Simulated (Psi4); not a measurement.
**UCCSD/cc-pVDZ run of CH6BN− (SMILES [BH2-]NC)**

Aim: the vertical ionisation energy of CH6BN− at UCCSD/cc-pVDZ, from 2 runs. 

The results are computed with Psi4 1.11.

2 further runs of the same task are left out: 2 set aside as unsound or not needed.

**1. The system as given**

CH6BN− has 9 atoms, charge -1, and is taken as a doublet. As SMILES, `[BH2-]NC`. Geometry: relaxed at GFN2-xTB.

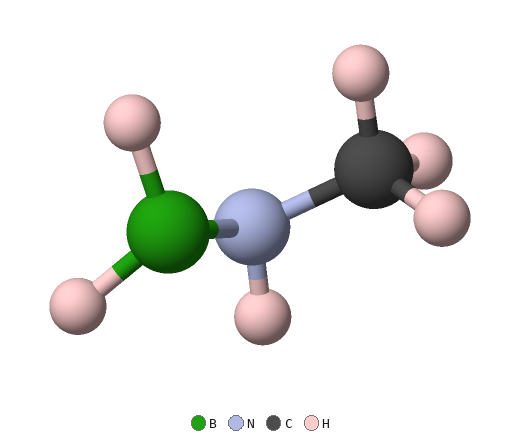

The structure, seen from a chosen angle (boron green, nitrogen light blue, carbon dark grey, hydrogen pink).

**2. A single-point energy at UCCSD/cc-pVDZ**

ch6bn.xyz reads:

```xyz
9
CH6BN
B     -0.456320     0.668700    -1.196350
N     -0.238520     0.436010     0.349840
C      0.493030    -0.737430     0.704150
H     -1.253040    -0.177580    -1.642960
H     -0.846250     1.835380    -1.384020
H      0.223410     1.251260     0.750660
H     -0.012750    -1.603660     0.267280
H      1.560010    -0.782310     0.347900
H      0.530430    -0.890380     1.803490
```

run.py reads:

```python
import psi4

psi4.set_memory(1600000000)
psi4.set_num_threads(1)
psi4.set_output_file('run.log', False)

with open('ch6bn.xyz') as f:
    atoms = ''.join(f.readlines()[2:])
m = psi4.geometry('-1 2\n' + atoms + 'symmetry c1')

psi4.set_options({
    'basis': 'cc-pVDZ',
    'reference': 'uhf',
    'puream': True,
    'e_convergence': 1e-09,
    'd_convergence': 1e-08,
    'scf_type': 'pk',
    'num_frozen_docc': 3,
    'maxiter': 200,
})

e = psi4.energy("ccsd")
print(f'ccsd energy: {e:.10f} Eh')
for k, v in sorted(psi4.core.scalar_variables().items()):
    print(f'{k:45s} {v:18.10f}')
```

On the command line:

```console
$ python run.py
```

run.log:

```text
[...]
  Running in c1 symmetry.
[...]
  Nuclear repulsion =   68.874971085849580
[...]
  Multiplicity = 2
[...]
  Nalpha       = 13
  Nbeta        = 12
[...]
    Number of basis functions: 72
[...]
   @UHF iter   1:  -120.28294849559609   -7.59573e-01   6.40425e-03 ADIIS/DIIS
[...]
   @UHF iter  15:  -120.42515745314864   -1.76215e-12   4.80972e-09 DIIS
[...]
   @S^2 Observed:                7.551938079E-01
[...]
    Orbital Energies [Eh]
    ---------------------
    Alpha Occupied:
       1A    -15.307306     2A    -11.068339     3A     -7.331976
       4A     -0.948102     5A     -0.688243     6A     -0.466803
       7A     -0.416973     8A     -0.381622     9A     -0.336932
      10A     -0.243470    11A     -0.202632    12A     -0.179471
      13A     -0.003538
    Alpha Virtual:
      14A      0.356080    15A      0.407849    16A      0.416606
      17A      0.438284    18A      0.496220    19A      0.496993
      20A      0.504239    21A      0.575441    22A      0.686382
      23A      0.694781    24A      0.792535    25A      0.814459
[...]
  @UHF Final Energy:  -120.42515745314864
   => Energetics <=
    Nuclear Repulsion Energy =             68.8749710858495803
    One-Electron Energy =                -303.5718944976566718
    Two-Electron Energy =                 114.2717659586584489
    Total Energy =                       -120.4251574531486426
  UHF NO Occupations:
  HONO-2 :   11  A 1.9995585
  HONO-1 :   12  A 1.9983049
[...]
 Multipole Moments:
 ------------------------------------------------------------------------------------
     Multipole            Electronic (a.u.)      Nuclear  (a.u.)        Total (a.u.)
 ------------------------------------------------------------------------------------
 L = 1.  Multiply by 2.5417464519 to convert [e a0] to [Debye]
 Dipole X            :          0.0472036            0.8683410            0.9155446
 Dipole Y            :          0.7160694           -1.4438524           -0.7277830
 Dipole Z            :          0.6452546            1.2385245            1.8837791
 Magnitude           :                                                    2.2173213
[...]
      * MP2 total energy                      = -120.844681561768255
[...]
      * CCSD total energy                     = -120.888156058380531
```

The script printed:

```text
ccsd energy: -120.8881560584 Eh
CC D1 DIAGNOSTIC                                    0.0000000000
CC D2 DIAGNOSTIC                                    0.0000000000
CC NEW D1 DIAGNOSTIC                                0.0000000000
CC T1 DIAGNOSTIC                                    0.0187748848
CCSD CORRELATION ENERGY                            -0.4629986052
CCSD DOUBLES ENERGY                                -0.4629986052
CCSD ITERATIONS                                    18.0000000000
CCSD OPPOSITE-SPIN CORRELATION ENERGY              -0.3736984958
CCSD SAME-SPIN CORRELATION ENERGY                  -0.0893001094
CCSD SINGLES ENERGY                                -0.0000000000
CCSD TOTAL ENERGY                                -120.8881560584
CURRENT CORRELATION ENERGY                         -0.4629986052
CURRENT ENERGY                                   -120.8881560584
CURRENT REFERENCE ENERGY                         -120.4251574531
DD SOLVATION ENERGY                                 0.0000000000
HF KINETIC ENERGY                                 120.3164720419
HF POTENTIAL ENERGY                              -240.7416294950
HF TOTAL ENERGY                                  -120.4251574531
HF VIRIAL RATIO                                     2.0009033294
MP2 CORRELATION ENERGY                             -0.4195241086
MP2 DOUBLES ENERGY                                 -0.4195241086
MP2 OPPOSITE-SPIN CORRELATION ENERGY               -0.3240335770
MP2 SAME-SPIN CORRELATION ENERGY                   -0.0954905316
MP2 SINGLES ENERGY                                 -0.0000000000
MP2 TOTAL ENERGY                                 -120.8446815618
NUCLEAR REPULSION ENERGY                           68.8749710858
ONE-ELECTRON ENERGY                              -303.5718944977
PCM POLARIZATION ENERGY                             0.0000000000
PE ENERGY                                           0.0000000000
SCF ITERATION ENERGY                             -120.4251574531
SCF ITERATIONS                                     15.0000000000
SCF TOTAL ENERGY                                 -120.4251574531
TWO-ELECTRON ENERGY                               114.2717659587
```

Wall time 20 s (1 thread of Intel Xeon 6975P-C (Granite Rapids), shared host); peak memory 0.42 GiB.

**3. Singlet neutral CH6BN, same level**

ch6bn.xyz is that of step 2.

run_ase.py reads:

```python
import numpy as np
from ase.calculators.psi4 import Psi4
from ase.io import read

atoms = read('ch6bn.xyz')
calc = Psi4(atoms=atoms, method='ccsd', basis='cc-pVDZ', memory='1600MB', num_threads=1, charge=0, multiplicity=1, label='psi4-calc', reference='rhf')
calc.psi4.set_options({'puream': True, 'e_convergence': 1e-09, 'd_convergence': 1e-08, 'scf_type': 'pk', 'num_frozen_docc': 3})
atoms.calc = calc

print(f'energy: {atoms.get_potential_energy():.6f} eV')
```

On the command line:

```console
$ python run_ase.py
```

psi4-calc.dat:

```text
[...]
  Running in c1 symmetry.
[...]
  Nuclear repulsion =   68.874971085849580
[...]
  Multiplicity = 1
[...]
  Nalpha       = 12
  Nbeta        = 12
[...]
    Number of basis functions: 72
[...]
   @RHF iter   1:  -120.37730531235779   -8.53930e-01   5.04165e-03 ADIIS/DIIS
[...]
   @RHF iter  12:  -120.45949376925029   -3.09797e-12   5.20348e-09 DIIS
[...]
    Orbital Energies [Eh]
    ---------------------
    Doubly Occupied:
       1A    -15.560611     2A    -11.256687     3A     -7.637815
       4A     -1.175698     5A     -0.890001     6A     -0.698245
       7A     -0.632341     8A     -0.579857     9A     -0.545140
      10A     -0.478736    11A     -0.457382    12A     -0.386385
[...]
  @RHF Final Energy:  -120.45949376925029
   => Energetics <=
    Nuclear Repulsion Energy =             68.8749710858495803
    One-Electron Energy =                -298.0711355890862819
    Two-Electron Energy =                 108.7366707339864149
    Total Energy =                       -120.4594937692502867
[...]
 Multipole Moments:
 ------------------------------------------------------------------------------------
     Multipole            Electronic (a.u.)      Nuclear  (a.u.)        Total (a.u.)
 ------------------------------------------------------------------------------------
 L = 1.  Multiply by 2.5417464519 to convert [e a0] to [Debye]
 Dipole X            :         -0.1547614            0.8683410            0.7135796
 Dipole Y            :          1.4207987           -1.4438524           -0.0230536
 Dipole Z            :         -1.2022338            1.2385245            0.0362907
 Magnitude           :                                                    0.7148737
[...]
      * MP2 total energy                      = -120.873542141091860
[...]
      * CCSD total energy                     = -120.916470706201139
```

On the terminal:

```text
energy: -3290.304761 eV
```

Wall time 9 s (1 thread of Intel Xeon 6975P-C (Granite Rapids), shared host); peak memory 0.43 GiB.

**4. Summary of results**

At UCCSD/cc-pVDZ, 3 core orbitals frozen:

```
                                                                  quantity          value
                                              doublet CH6BN−: total energy  -120.88816 Eh
doublet CH6BN−: HOMO energy (Hartree–Fock orbitals) (highest over α and β)       -0.10 eV
 doublet CH6BN−: LUMO energy (Hartree–Fock orbitals) (lowest over α and β)        9.50 eV
               doublet CH6BN−: correlation energy (3 core orbitals frozen)     -463.0 mEh
                         doublet CH6BN−: ⟨S²⟩ of the reference determinant          0.755
                                             doublet CH6BN−: T1 diagnostic          0.019
                                       singlet neutral CH6BN: total energy  -120.91647 Eh
                singlet neutral CH6BN: HOMO energy (Hartree–Fock orbitals)      -10.51 eV
                singlet neutral CH6BN: LUMO energy (Hartree–Fock orbitals)        1.92 eV
              singlet neutral CH6BN: HOMO–LUMO gap (Hartree–Fock orbitals)       12.44 eV
        singlet neutral CH6BN: correlation energy (3 core orbitals frozen)     -457.0 mEh
                                      singlet neutral CH6BN: T1 diagnostic          0.022
                       vertical detachment energy (to the singlet neutral)      -0.770 eV
```

In words: The species is unbound against losing an electron at this level, by 0.77 eV (−17.8 kcal/mol); missing correlation or diffuse functions can give that sign where the real anion is bound. Only the singlet of the ionised species was computed; a triplet could lie lower. The T1 diagnostic (singlet neutral CH6BN) of 0.022 is above the customary mark for such species, so a single reference may not serve.
